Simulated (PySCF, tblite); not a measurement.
# C2H4BeF2, a complex of two parts: NMR shifts, interaction energy, infrared bands, spin-spin couplings and electronic excitations, part 2 of 3

tblite 0.8.0 and PySCF 2.14.0. Atoms count from 0, parts from 1. Earlier steps stand in the parts before.

## Step 5: Interaction energy: wB97M-D3(BJ)/def2-TZVPD

The job: settings as JSON, then the geometry in Å.

```
{"job": {"kind": "inter", "xc": "wB97M-D3(BJ)", "basis": "def2-TZVPD", "pairs": false}, "charge": 0, "multiplicity": 1, "parts": [{"atoms": "0-2", "charge": 0, "multiplicity": 1}, {"atoms": "3-8", "charge": 0, "multiplicity": 1}]}
F     -1.521827    -0.406793     0.208027
Be    -0.221341    -0.941620     0.010226
F      1.076443    -0.810553    -0.550124
C      0.008562    -2.564239     1.614676
C     -0.432725    -3.172632     0.503128
H      1.077853    -2.466715     1.817506
H     -0.690926    -2.178053     2.359991
H     -1.502224    -3.296497     0.316262
H      0.266526    -3.587305    -0.227205
```

With the program's defaults for keys left out, this is: wB97M-D3(BJ)/def2-TZVPD interaction energy, counterpoise and uncorrected, gas phase.

Output:

```text
part 1, own basis, geometry of the cluster
coarse grid: 15688 points
cycle   1  E = -214.6117880990  dE =  1.707e-02  |g| = 7.662e-01  |ddm| = 1.732e+00
cycle   2  E = -214.5914130011  dE =  2.038e-02  |g| = 9.753e-01  |ddm| = 1.003e+00
cycle   3  E = -214.7188510762  dE = -1.274e-01  |g| = 3.666e-02  |ddm| = 4.840e-01
cycle   4  E = -214.7193353154  dE = -4.842e-04  |g| = 9.846e-03  |ddm| = 5.959e-02
cycle   5  E = -214.7193887419  dE = -5.343e-05  |g| = 2.200e-03  |ddm| = 1.468e-02
cycle   6  E = -214.7193931362  dE = -4.394e-06  |g| = 4.622e-04  |ddm| = 4.737e-03
final grid: 34240 points
cycle   7  E = -214.7194379695  dE = -2.032e-07  |g| = 3.674e-04  |ddm| = 8.974e-04
cycle   8  E = -214.7194379871  dE = -1.758e-08  |g| = 3.845e-04  |ddm| = 4.868e-04
cycle   9  E = -214.7194380077  dE = -2.063e-08  |g| = 4.688e-05  |ddm| = 1.617e-04
cycle  10  E = -214.7194380098  dE = -2.032e-09  |g| = 5.976e-06  |ddm| = 1.058e-04
cycle  11  E = -214.7194380098  dE = -1.432e-11  |g| = 4.735e-06  |ddm| = 8.988e-06
converged SCF energy = -214.7194380098

part 2, own basis, geometry of the cluster
coarse grid: 20248 points
cycle   1  E = -78.6234492970  dE =  1.476e-02  |g| = 1.536e-01  |ddm| = 1.585e+00
cycle   2  E = -78.6288669231  dE = -5.418e-03  |g| = 8.065e-02  |ddm| = 2.455e-01
cycle   3  E = -78.6304617053  dE = -1.595e-03  |g| = 1.520e-02  |ddm| = 7.958e-02
cycle   4  E = -78.6305418635  dE = -8.016e-05  |g| = 1.749e-03  |ddm| = 2.521e-02
cycle   5  E = -78.6305437054  dE = -1.842e-06  |g| = 3.661e-04  |ddm| = 4.044e-03
final grid: 43904 points
cycle   6  E = -78.6305464444  dE = -1.403e-07  |g| = 1.379e-04  |ddm| = 4.982e-03
cycle   7  E = -78.6305464601  dE = -1.571e-08  |g| = 6.517e-05  |ddm| = 8.756e-04
cycle   8  E = -78.6305464621  dE = -1.991e-09  |g| = 3.603e-05  |ddm| = 2.121e-04
cycle   9  E = -78.6305464627  dE = -5.501e-10  |g| = 8.668e-06  |ddm| = 1.073e-04
converged SCF energy = -78.6305464627

part 1, own basis, relaxed alone
coarse grid: 15688 points
cycle   1  E = -214.6254929974  dE =  3.686e-02  |g| = 7.575e-01  |ddm| = 1.802e+00
cycle   2  E = -214.6092403997  dE =  1.625e-02  |g| = 9.469e-01  |ddm| = 9.521e-01
cycle   3  E = -214.7283006615  dE = -1.191e-01  |g| = 3.564e-02  |ddm| = 4.632e-01
cycle   4  E = -214.7287488576  dE = -4.482e-04  |g| = 9.129e-03  |ddm| = 6.607e-02
cycle   5  E = -214.7287917978  dE = -4.294e-05  |g| = 1.953e-03  |ddm| = 1.387e-02
cycle   6  E = -214.7287948353  dE = -3.037e-06  |g| = 3.569e-04  |ddm| = 4.021e-03
final grid: 34240 points
cycle   7  E = -214.7287426861  dE = -1.276e-07  |g| = 3.013e-04  |ddm| = 7.778e-04
cycle   8  E = -214.7287426946  dE = -8.431e-09  |g| = 3.152e-04  |ddm| = 3.606e-04
cycle   9  E = -214.7287427079  dE = -1.334e-08  |g| = 3.295e-05  |ddm| = 1.296e-04
cycle  10  E = -214.7287427087  dE = -8.338e-10  |g| = 3.723e-06  |ddm| = 6.780e-05
converged SCF energy = -214.7287427087

part 2, own basis, relaxed alone
coarse grid: 20248 points
cycle   1  E = -78.6236400515  dE =  3.227e-02  |g| = 1.578e-01  |ddm| = 1.593e+00
cycle   2  E = -78.6291747542  dE = -5.535e-03  |g| = 8.450e-02  |ddm| = 2.541e-01
cycle   3  E = -78.6309205864  dE = -1.746e-03  |g| = 1.506e-02  |ddm| = 8.207e-02
cycle   4  E = -78.6309994943  dE = -7.891e-05  |g| = 1.738e-03  |ddm| = 2.535e-02
cycle   5  E = -78.6310013006  dE = -1.806e-06  |g| = 3.613e-04  |ddm| = 3.917e-03
final grid: 43904 points
cycle   6  E = -78.6309978862  dE = -1.208e-07  |g| = 1.327e-04  |ddm| = 3.965e-03
cycle   7  E = -78.6309978997  dE = -1.348e-08  |g| = 6.463e-05  |ddm| = 7.782e-04
cycle   8  E = -78.6309979015  dE = -1.821e-09  |g| = 2.663e-05  |ddm| = 1.996e-04
cycle   9  E = -78.6309979019  dE = -4.392e-10  |g| = 1.947e-06  |ddm| = 1.204e-04
converged SCF energy = -78.6309979019

cluster
final grid: 78144 points
cycle   1  E = -293.3696448629  dE = -2.488e-02  |g| = 8.486e-02  |ddm| = 5.664e+00
cycle   2  E = -293.3716189009  dE = -1.974e-03  |g| = 5.611e-02  |ddm| = 8.659e-01
cycle   3  E = -293.3721566387  dE = -5.377e-04  |g| = 1.973e-02  |ddm| = 2.076e-01
cycle   4  E = -293.3722469481  dE = -9.031e-05  |g| = 5.029e-03  |ddm| = 3.203e-02
cycle   5  E = -293.3722598777  dE = -1.293e-05  |g| = 8.106e-04  |ddm| = 2.298e-02
cycle   6  E = -293.3722601707  dE = -2.930e-07  |g| = 3.113e-04  |ddm| = 7.857e-03
cycle   7  E = -293.3722602098  dE = -3.908e-08  |g| = 5.387e-05  |ddm| = 2.666e-03
cycle   8  E = -293.3722602112  dE = -1.381e-09  |g| = 8.643e-06  |ddm| = 2.561e-04
cycle   9  E = -293.3722602112  dE = -6.537e-11  |g| = 2.781e-06  |ddm| = 1.494e-04
converged SCF energy = -293.3722602112

part 1 in the basis of the cluster
final grid: 78144 points
cycle   1  E = -214.7210032881  dE = -1.565e-03  |g| = 7.787e-03  |ddm| = 6.014e+00
cycle   2  E = -214.7210254328  dE = -2.214e-05  |g| = 1.572e-03  |ddm| = 1.259e+00
cycle   3  E = -214.7210258072  dE = -3.745e-07  |g| = 1.471e-03  |ddm| = 1.918e-01
cycle   4  E = -214.7210260922  dE = -2.850e-07  |g| = 1.114e-04  |ddm| = 7.566e-03
cycle   5  E = -214.7210260946  dE = -2.423e-09  |g| = 1.694e-05  |ddm| = 2.287e-03
cycle   6  E = -214.7210260948  dE = -1.549e-10  |g| = 3.098e-06  |ddm| = 2.751e-04
converged SCF energy = -214.7210260948

part 2 in the basis of the cluster
final grid: 78144 points
cycle   1  E = -78.6306639401  dE = -1.164e-04  |g| = 2.211e-03  |ddm| = 2.171e-01
cycle   2  E = -78.6306683252  dE = -4.385e-06  |g| = 4.956e-04  |ddm| = 2.700e-02
cycle   3  E = -78.6306686267  dE = -3.015e-07  |g| = 1.538e-04  |ddm| = 5.771e-03
cycle   4  E = -78.6306686355  dE = -8.817e-09  |g| = 3.701e-05  |ddm| = 3.146e-04
cycle   5  E = -78.6306686366  dE = -1.117e-09  |g| = 6.862e-06  |ddm| = 1.814e-04
cycle   6  E = -78.6306686366  dE = -2.439e-11  |g| = 5.067e-06  |ddm| = 3.162e-05
converged SCF energy = -78.6306686366

Interaction energy (kcal/mol)
  counterpoise      -15.051
  uncorrected       -16.123
  dispersion part    -2.146
  deformation         6.117
  binding            -8.933

Decomposition of the uncorrected value (kcal/mol)
  electrostatic     -20.934
  Pauli              24.208
  orbital           -17.251
  dispersion         -2.146

Charge of each part in the cluster: -0.070 0.070
```

Wall time 44 s (1 thread of Arm Neoverse V2, shared host); peak memory 0.65 GiB.

Contacts at this geometry (a selection, picked against the atoms' radii; other short pairs can be missing):

```csv
atoms,distance (Å),kind (by distance and angle),angle (°)
Be1···C3,2.29,inside the van der Waals sum,–
Be1···C4,2.29,inside the van der Waals sum,–
```

The decomposition goes in steps from the parts' own densities: electrostatics between them unchanged, then the rise on making their orbitals orthogonal (called Pauli here; it holds the exchange-correlation between the parts too, so it can be small or negative at long range), then orbital relaxation, then the dispersion term. Charges of the parts share the cluster's density out in proportion to the parts' own densities.

The SCF energies in the log hold no dispersion term; the tabulated energies do.

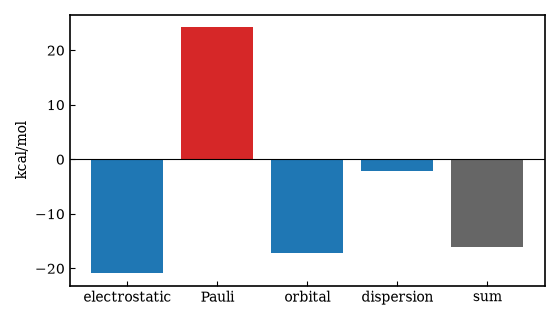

The terms of the uncorrected interaction energy.

The parts:

```csv
part,SMILES,deformation (kcal/mol),HOMO alone (eV),charge in the cluster (e)
1,[F][Be][F],5.83,-14.42,-0.070
2,C=C,0.28,-10.27,0.070
```

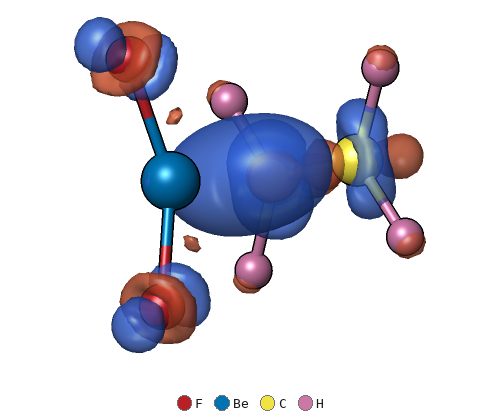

Density of the cluster less that of its parts, at ±0.02 e/Å³ (gain blue, loss red).

## Step 6: Interaction energy: PBE0-D3(BJ)/def2-TZVPD

The job: settings as JSON, then the geometry in Å.

```
{"job": {"kind": "inter", "xc": "PBE0", "basis": "def2-TZVPD", "disp": "d3bj"}, "charge": 0, "multiplicity": 1, "parts": [{"atoms": "0-2", "charge": 0, "multiplicity": 1}, {"atoms": "3-8", "charge": 0, "multiplicity": 1}]}
F     -1.521827    -0.406793     0.208027
Be    -0.221341    -0.941620     0.010226
F      1.076443    -0.810553    -0.550124
C      0.008562    -2.564239     1.614676
C     -0.432725    -3.172632     0.503128
H      1.077853    -2.466715     1.817506
H     -0.690926    -2.178053     2.359991
H     -1.502224    -3.296497     0.316262
H      0.266526    -3.587305    -0.227205
```

Level: PBE0-D3(BJ)/def2-TZVPD interaction energy, counterpoise and uncorrected, gas phase.

Output:

```text
part 1, own basis, geometry of the cluster
coarse grid: 3240 points
cycle   1  E = -214.3427444952  dE =  5.714e-02  |g| = 8.233e-01  |ddm| = 1.846e+00
cycle   2  E = -214.1226454110  dE =  2.201e-01  |g| = 1.482e+00  |ddm| = 1.269e+00
cycle   3  E = -214.4541563841  dE = -3.315e-01  |g| = 9.913e-03  |ddm| = 7.859e-01
cycle   4  E = -214.4541737892  dE = -1.741e-05  |g| = 6.146e-03  |ddm| = 1.372e-02
cycle   5  E = -214.4541796444  dE = -5.855e-06  |g| = 6.628e-04  |ddm| = 5.098e-03
final grid: 34240 points
cycle   6  E = -214.4558866101  dE = -1.740e-04  |g| = 8.846e-03  |ddm| = 2.240e-02
cycle   7  E = -214.4558722740  dE =  1.434e-05  |g| = 1.343e-02  |ddm| = 1.131e-02
cycle   8  E = -214.4558974899  dE = -2.522e-05  |g| = 2.829e-04  |ddm| = 6.540e-03
cycle   9  E = -214.4558975015  dE = -1.161e-08  |g| = 8.970e-05  |ddm| = 2.042e-04
cycle  10  E = -214.4558975020  dE = -4.648e-10  |g| = 7.095e-05  |ddm| = 6.992e-05
cycle  11  E = -214.4558975027  dE = -7.207e-10  |g| = 3.890e-06  |ddm| = 3.319e-05
converged SCF energy = -214.4558975027

part 2, own basis, geometry of the cluster
coarse grid: 4656 points
cycle   1  E = -78.4978725340  dE = -2.541e-02  |g| = 2.644e-01  |ddm| = 1.581e+00
cycle   2  E = -78.4965942137  dE =  1.278e-03  |g| = 2.770e-01  |ddm| = 4.597e-01
cycle   3  E = -78.5170240631  dE = -2.043e-02  |g| = 4.965e-03  |ddm| = 2.170e-01
cycle   4  E = -78.5170316540  dE = -7.591e-06  |g| = 6.311e-04  |ddm| = 8.141e-03
final grid: 43904 points
cycle   5  E = -78.5118521326  dE = -1.774e-05  |g| = 4.731e-03  |ddm| = 1.038e-01
cycle   6  E = -78.5118517038  dE =  4.289e-07  |g| = 4.841e-03  |ddm| = 8.776e-03
cycle   7  E = -78.5118577901  dE = -6.086e-06  |g| = 1.527e-04  |ddm| = 3.722e-03
cycle   8  E = -78.5118577911  dE = -9.327e-10  |g| = 1.372e-04  |ddm| = 2.730e-04
cycle   9  E = -78.5118577958  dE = -4.748e-09  |g| = 2.417e-05  |ddm| = 9.372e-05
cycle  10  E = -78.5118577960  dE = -1.488e-10  |g| = 1.467e-06  |ddm| = 2.826e-05
converged SCF energy = -78.5118577960

part 1, own basis, relaxed alone
coarse grid: 3240 points
cycle   1  E = -214.3552514396  dE =  7.181e-02  |g| = 8.146e-01  |ddm| = 1.945e+00
cycle   2  E = -214.1624615663  dE =  1.928e-01  |g| = 1.420e+00  |ddm| = 1.183e+00
cycle   3  E = -214.4618718687  dE = -2.994e-01  |g| = 8.719e-03  |ddm| = 7.294e-01
cycle   4  E = -214.4618828429  dE = -1.097e-05  |g| = 5.228e-03  |ddm| = 1.204e-02
cycle   5  E = -214.4618870930  dE = -4.250e-06  |g| = 1.326e-04  |ddm| = 4.639e-03
final grid: 34240 points
cycle   6  E = -214.4655195565  dE = -1.871e-04  |g| = 8.723e-03  |ddm| = 3.060e-02
cycle   7  E = -214.4655064573  dE =  1.310e-05  |g| = 1.299e-02  |ddm| = 1.178e-02
cycle   8  E = -214.4655298489  dE = -2.339e-05  |g| = 2.755e-04  |ddm| = 6.202e-03
cycle   9  E = -214.4655298595  dE = -1.061e-08  |g| = 1.796e-05  |ddm| = 1.798e-04
cycle  10  E = -214.4655298596  dE = -6.060e-11  |g| = 5.059e-06  |ddm| = 2.485e-05
converged SCF energy = -214.4655298596

part 2, own basis, relaxed alone
coarse grid: 4656 points
cycle   1  E = -78.4973395405  dE = -1.062e-02  |g| = 2.711e-01  |ddm| = 1.582e+00
cycle   2  E = -78.4957491873  dE =  1.590e-03  |g| = 2.852e-01  |ddm| = 4.673e-01
cycle   3  E = -78.5173616348  dE = -2.161e-02  |g| = 5.053e-03  |ddm| = 2.227e-01
cycle   4  E = -78.5173694583  dE = -7.824e-06  |g| = 5.788e-04  |ddm| = 7.990e-03
final grid: 43904 points
cycle   5  E = -78.5122873555  dE = -1.862e-05  |g| = 4.649e-03  |ddm| = 8.964e-02
cycle   6  E = -78.5122869373  dE =  4.182e-07  |g| = 4.769e-03  |ddm| = 7.867e-03
cycle   7  E = -78.5122928326  dE = -5.895e-06  |g| = 1.105e-04  |ddm| = 3.665e-03
cycle   8  E = -78.5122928354  dE = -2.840e-09  |g| = 2.575e-05  |ddm| = 2.631e-04
cycle   9  E = -78.5122928355  dE = -6.335e-11  |g| = 1.960e-05  |ddm| = 5.331e-05
converged SCF energy = -78.5122928355

cluster
final grid: 78144 points
cycle   1  E = -292.9891519076  dE = -2.509e-02  |g| = 1.141e-01  |ddm| = 7.597e+00
cycle   2  E = -292.9903725979  dE = -1.221e-03  |g| = 1.026e-01  |ddm| = 3.253e-01
cycle   3  E = -292.9924151899  dE = -2.043e-03  |g| = 2.824e-02  |ddm| = 3.270e-01
cycle   4  E = -292.9925331424  dE = -1.180e-04  |g| = 2.429e-03  |ddm| = 4.497e-02
cycle   5  E = -292.9925347139  dE = -1.571e-06  |g| = 6.062e-04  |ddm| = 6.625e-03
cycle   6  E = -292.9925347880  dE = -7.414e-08  |g| = 2.507e-04  |ddm| = 1.255e-03
cycle   7  E = -292.9925348044  dE = -1.639e-08  |g| = 2.430e-05  |ddm| = 2.482e-04
cycle   8  E = -292.9925348045  dE = -8.447e-11  |g| = 1.537e-05  |ddm| = 2.463e-04
converged SCF energy = -292.9925348045

part 1 in the basis of the cluster
final grid: 78144 points
cycle   1  E = -214.4575852179  dE = -1.688e-03  |g| = 3.834e-03  |ddm| = 7.699e+00
cycle   2  E = -214.4575893595  dE = -4.142e-06  |g| = 1.710e-03  |ddm| = 5.739e-01
cycle   3  E = -214.4575895189  dE = -1.594e-07  |g| = 1.500e-03  |ddm| = 4.340e-02
cycle   4  E = -214.4575898318  dE = -3.129e-07  |g| = 2.027e-04  |ddm| = 4.591e-03
cycle   5  E = -214.4575898372  dE = -5.468e-09  |g| = 6.279e-06  |ddm| = 2.177e-03
cycle   6  E = -214.4575898372  dE = -9.891e-12  |g| = 1.297e-06  |ddm| = 9.935e-05
converged SCF energy = -214.4575898372

part 2 in the basis of the cluster
final grid: 78144 points
cycle   1  E = -78.5119658783  dE = -1.047e-04  |g| = 8.075e-04  |ddm| = 1.866e-01
cycle   2  E = -78.5119663073  dE = -4.290e-07  |g| = 3.114e-04  |ddm| = 7.092e-03
cycle   3  E = -78.5119663240  dE = -1.675e-08  |g| = 2.133e-04  |ddm| = 6.895e-04
cycle   4  E = -78.5119663361  dE = -1.202e-08  |g| = 4.388e-06  |ddm| = 1.739e-04
cycle   5  E = -78.5119663361  dE = -7.120e-12  |g| = 2.349e-06  |ddm| = 8.556e-06
converged SCF energy = -78.5119663361

Interaction energy (kcal/mol)
  counterpoise      -15.872
  uncorrected       -17.000
  dispersion part    -1.453
  deformation         6.316
  binding            -9.556

Decomposition of the uncorrected value (kcal/mol)
  electrostatic     -20.492
  Pauli              22.810
  orbital           -17.865
  dispersion         -1.453

Charge of each part in the cluster: -0.072 0.072
```

Run time: 18 s. Hardware: 1 thread of Arm Neoverse V2, shared host; peak memory 0.62 GiB.

In short: -15.87 kcal/mol with counterpoise, basis-set superposition error 1.13.

## Step 7: Harmonic vibrations: PBE0-D3(BJ)/def2-SVPD

The job: settings as JSON, then the geometry in Å.

```
{"job": {"kind": "irdft", "xc": "PBE0", "basis": "def2-SVPD", "disp": "d3bj", "grid": 2}, "charge": 0, "multiplicity": 1, "parts": [{"atoms": "0-2", "charge": 0, "multiplicity": 1}, {"atoms": "3-8", "charge": 0, "multiplicity": 1}]}
F     -1.521827    -0.406793     0.208027
Be    -0.221341    -0.941620     0.010226
F      1.076443    -0.810553    -0.550124
C      0.008562    -2.564239     1.614676
C     -0.432725    -3.172632     0.503128
H      1.077853    -2.466715     1.817506
H     -0.690926    -2.178053     2.359991
H     -1.502224    -3.296497     0.316262
H      0.266526    -3.587305    -0.227205
```

Level: PBE0-D3(BJ)/def2-SVPD harmonic vibrations by differences of gradients, gas phase.

Output:

```text
coarse grid: 7888 points
cycle   1  E = -292.5331578440  dE =  1.244e-01  |g| = 7.633e-01  |ddm| = 3.725e+00
cycle   2  E = -292.3672846689  dE =  1.659e-01  |g| = 1.289e+00  |ddm| = 1.470e+00
cycle   3  E = -292.6388249857  dE = -2.715e-01  |g| = 4.264e-02  |ddm| = 8.258e-01
cycle   4  E = -292.6391673889  dE = -3.424e-04  |g| = 2.424e-02  |ddm| = 8.142e-02
cycle   5  E = -292.6393244525  dE = -1.571e-04  |g| = 1.683e-03  |ddm| = 3.078e-02
cycle   6  E = -292.6393252131  dE = -7.605e-07  |g| = 4.828e-04  |ddm| = 4.601e-03
final grid: 78144 points
cycle   7  E = -292.6655701919  dE = -6.378e-05  |g| = 7.621e-03  |ddm| = 6.063e-02
cycle   8  E = -292.6655656839  dE =  4.508e-06  |g| = 9.572e-03  |ddm| = 1.666e-02
cycle   9  E = -292.6655827833  dE = -1.710e-05  |g| = 9.968e-04  |ddm| = 7.737e-03
cycle  10  E = -292.6655829882  dE = -2.049e-07  |g| = 2.452e-04  |ddm| = 1.072e-03
cycle  11  E = -292.6655830008  dE = -1.257e-08  |g| = 1.959e-05  |ddm| = 3.050e-04
cycle  12  E = -292.6655830009  dE = -9.663e-11  |g| = 7.317e-06  |ddm| = 7.067e-05
converged SCF energy = -292.6655830009

mode    cm-1     km/mol
  1      49.5      0.01
  2     157.1      0.22
  3     176.1      4.67
  4     206.6      1.28
  5     286.9      0.24
  6     332.8    195.09
  7     378.9     57.47
  8     746.4    164.23
  9     831.6      0.73
 10    1009.6      9.18
 11    1025.2    107.87
 12    1065.1      0.03
 13    1219.0      0.00
 14    1363.0      0.95
 15    1417.7    309.51
 16    1438.6     17.10
 17    1676.5      0.97
 18    3146.4      0.01
 19    3156.7      0.01
 20    3248.1      0.00
 21    3271.0      0.61
```

Wall time 5.1 min (1 thread of Arm Neoverse V2, shared host); peak memory 0.63 GiB.

The strongest bands and the atoms that carry them:

```csv
cm⁻¹,km/mol,atoms
333,195.1,"Be1 53 %, F0 23 %, F2 23 %"
379,57.5,Be1 85 %
746,164.2,"F0 37 %, F2 37 %, Be1 26 %"
1025,107.9,"H8 22 %, H6 21 %, H7 21 %, H5 20 %"
1418,309.5,"Be1 80 %, F2 10 %, F0 10 %"
1439,17.1,"H7 22 %, H5 22 %, H6 22 %, H8 22 %"
```

Strongest bands of the parts alone (cm⁻¹, km/mol): part 1: 387 (164), 390 (164), 1585 (388); part 2: 970 (94), 1438 (12), 3261 (12).

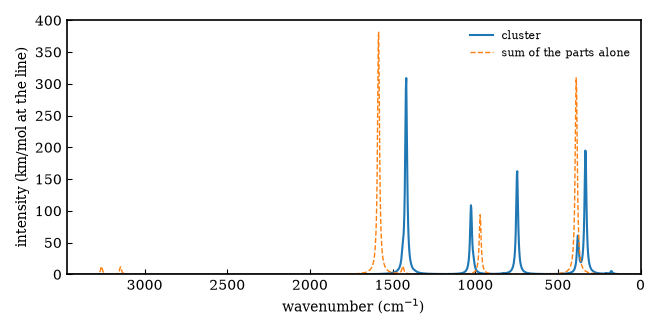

Infrared spectrum, unscaled, lines 14 cm⁻¹ wide, with the parts alone dashed.

On forming the cluster at 298.15 K and 1 atm (harmonic, kcal/mol): zero-point energy +1.10, all enthalpy terms beyond the electronic energy +0.97, −TΔS +8.20.

(Part 2 of 3 ends here.)
